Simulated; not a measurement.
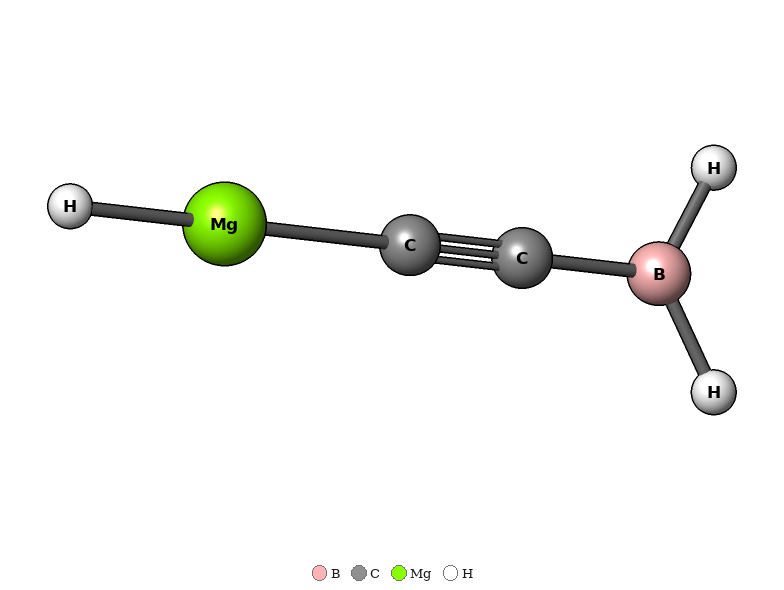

The geometry was computed by an optimisation with PBE0-D4/def2-TZVP. No frequency run is at hand to confirm it as a minimum. Method: RKS PBE0-D4/def2-TZVP.

Predict the main results.

The species is C₂H₃BMg (`BC#[C][MgH]`).
- dipole moment: 1.31 D
- dispersion correction: −9.0 kJ/mol

Timing: the PBE0-D4/def2-TZVP relaxation behind this (7 atoms in its input) took 31 s of wall time on 2 threads of Intel Xeon at 2.5 GHz. The host was shared, so the time is rough. The program was a development build.
